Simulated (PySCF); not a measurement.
## Electronic structure of CH9NSi5 (SMILES N#C[SiH]1[SiH2][SiH2][SiH2][SiH2]1) in real space

Input file:

```
{"job": {"kind": "uv", "xc": "PBE0", "basis": "def2-SVPD", "nstates": 6, "ntriplets": 2}, "charge": 0, "multiplicity": 1}
N     -2.713292     0.485379     2.650368
C     -2.380800     0.405082     1.554823
Si    -1.747998     0.258993    -0.191500
Si    -0.691759    -1.831501    -0.313518
Si     1.595811    -1.425206    -0.040233
Si     1.945982     0.887478    -0.110804
Si    -0.122491     1.934795    -0.421167
H     -2.994337     0.425798    -0.952985
H     -0.980723    -2.419669    -1.629170
H     -1.248689    -2.791286     0.642539
H      2.077628    -1.998067     1.221257
H      2.375111    -2.124300    -1.069588
H      2.594971     1.365632     1.114806
H      2.883432     1.258739    -1.177811
H     -0.239538     2.511990    -1.767707
H     -0.360906     3.065086     0.479279
```

Launched as:

```sh
OMP_NUM_THREADS=1 python probes_run.py task.json out
```

Geometry: GFN2-xTB.

These are results of PBE0/def2-SVPD, SCF density, gas phase (PySCF 2.14.0), not measurements.

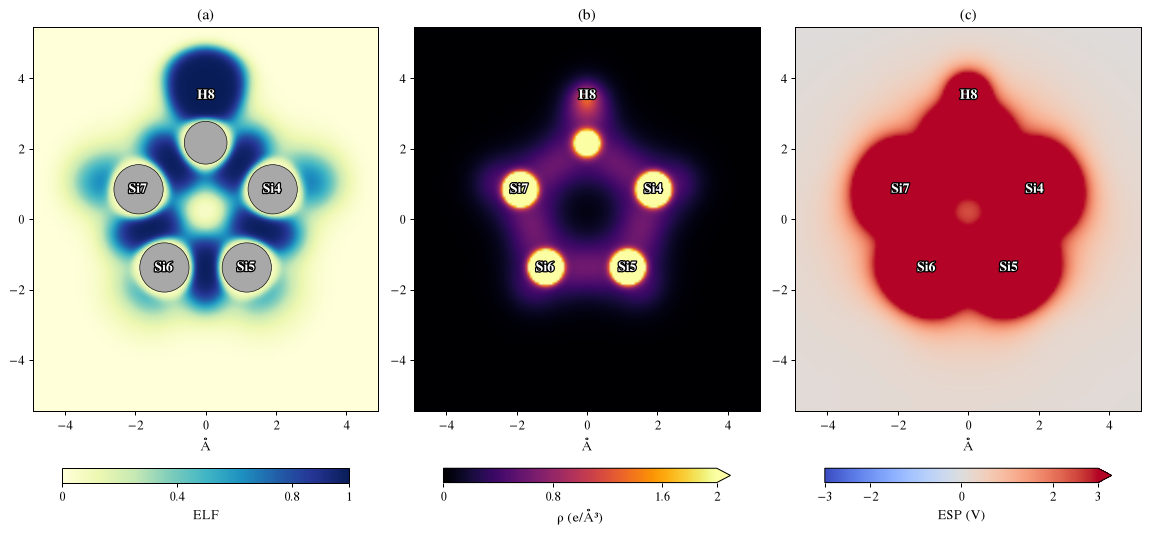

Figure 1. (a) ELF; (b) electron density; (c) electrostatic potential on the plane of atoms Si5, Si6 and Si7. Grey discs cover the atomic cores in the ELF map.

**Interpret the plot.**

- Atoms in the plane: Si and H.
- Si–Si (2.34 Å): ρ at the midpoint is about 0.63 e/Å³; the ELF peaks at about 1 between the atoms: localised, covalent bonding.
- The potential has no marked negative region in this plane.

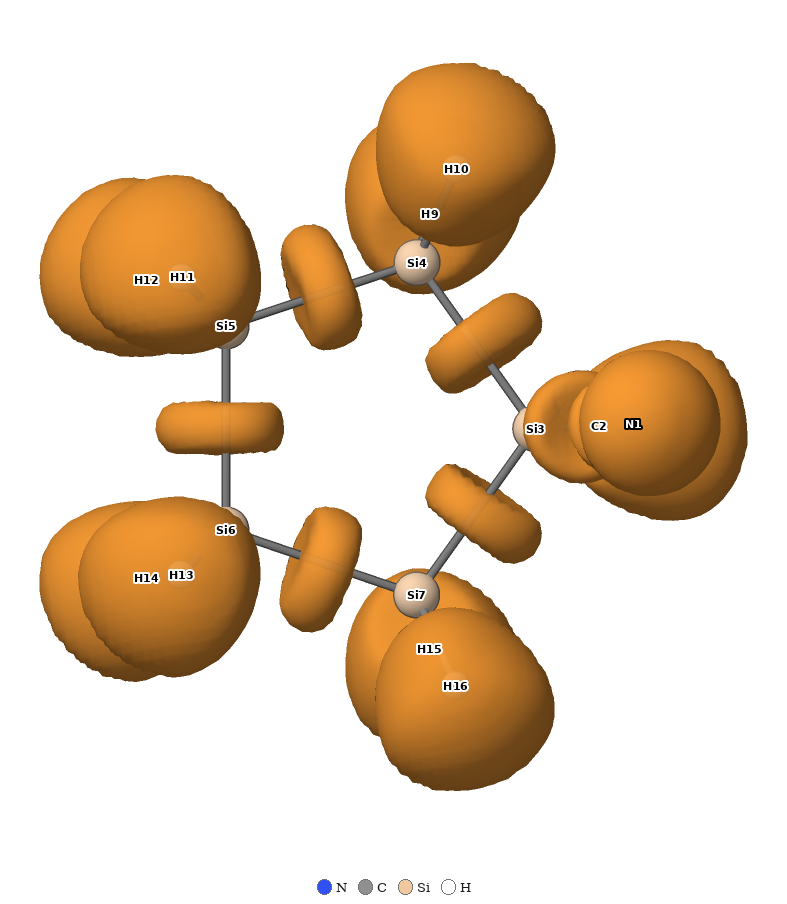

Figure 2. Isosurface of the electron localisation function at 0.85 (orange), seen across its widest extent. Only the valence region is drawn (cores and ρ < 0.01 e/Å³ removed).

**Where are the electrons localised?**

The surface consists of one region between bonded C–N atoms (shared pairs), one region between bonded C–Si atoms (shared pairs), five regions between bonded Si–Si atoms (shared pairs), nine regions around hydrogen nuclei and one lobe on N, pointing away from the bonds (lone pairs). Along the contacts the grid gives the following. C–N (1.15 Å): the ELF peaks at about 0.90 between the atoms; a short, multiple covalent bond. C–Si (1.86 Å): the ELF peaks at about 0.95 between the atoms, as expected for localised, covalent bonding.

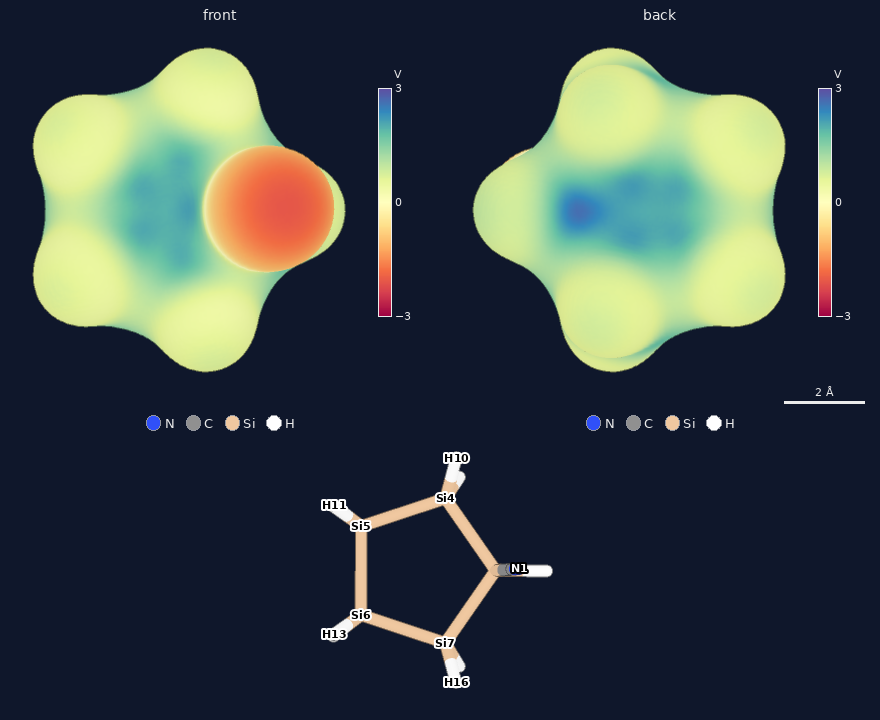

Figure 3. The electrostatic potential painted on the density surface at 0.004 e/bohr³, seen from the front and from behind; the colour scale runs from red (negative) to blue (positive). The bare structure is drawn below in the same view.

**Where is the surface potential most negative and most positive?**

The most negative region (about −2.0 V) lies over N1, the most positive (about +2.4 V) over Si3. N1 is a likely acceptor of a hydrogen bond.

**What dipole moment does the calculation give?**

Its dipole moment is 4.10 D.

Cost: the TDDFT PBE0/def2-SVPD run behind this (16 atoms in its input) took 2.5 min of wall time on one thread (processor not recorded).
